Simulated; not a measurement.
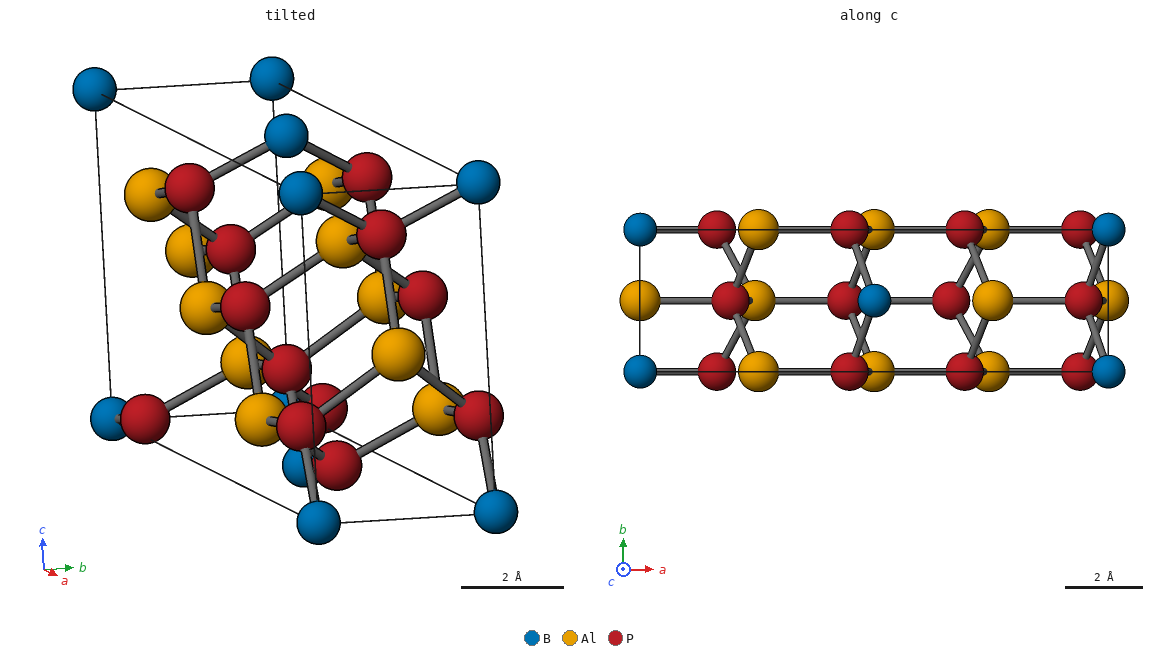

Shown here is a ball-and-stick view of the crystal, taken slightly off an axis and along the c axis. The frame is the conventional unit cell; atoms at its boundary are shown with their periodic copies.

Al3BP4, space group Cm (No. 8), a = 12.332 Å, b = 3.690 Å, c = 6.483 Å, α = 90.00°, β = 99.41°, γ = 90.00°. Origin of the cell: a structure type filled with these elements by a generator (whether the compound takes this form wasn't checked). Earlier steps of the study may have refined or changed the cell and positions. A calculation with the program used it as input.

This one geometry was computed with an electronic-structure code (DFT, plane waves, PAW) at four levels of theory: PBE, r2SCAN, PBE0 and HSE06. It was relaxed beforehand with r2SCAN.

Question: Which level gives the highest pressure at this volume, and what does that say about its equilibrium volume?

Answer: Highest: PBE (1.2 GPa), which points to the largest equilibrium volume. Lowest, with the smallest volume: PBE0 (-0.6 GPa) and HSE06 (-0.4 GPa). Levels within 0.5 GPa of each other can't be told apart.

Question: How does the band gap change with the level of theory?

Answer: PBE: a gap of 1.13 eV, indirect; r2SCAN: a gap of 1.36 eV, indirect; HSE06: a gap of 1.82 eV, indirect; PBE0: a gap of 2.51 eV, indirect.

Question: Collect the results in a table.

Answer:
| level | cutoff (eV) | k-mesh of the run's cell | gap (eV) | pressure (GPa) |
| --- | --- | --- | --- | --- |
| PBE | 420 | 8×8×4 | 1.13 | 1.2 |
| r2SCAN | 500 | 8×8×4 | 1.36 | 0.0 |
| PBE0 | 420 | 4×4×2 | 2.51 | -0.6 |
| HSE06 | 420 | 4×4×2 | 1.82 | -0.4 |

Gaps are taken on the k-mesh, the band path or extra points of each run.

Wall-clock times with 8 atoms in the input: PBE band structure, 5 s; r2SCAN single point, 8 s; PBE0 single point, 46 s; HSE06 single point, 52 s. They ran on 4 threads of Intel Xeon 6975P-C (Granite Rapids). Launch command: `dft run input.yaml --threads 4 --pin off --max-ram 6451MiB --backend cpu --events-out ev --progress --plain --runs-dir out`. Each time covers all that its run computed. The hosts were shared, so the times are rough. The program was a development build.
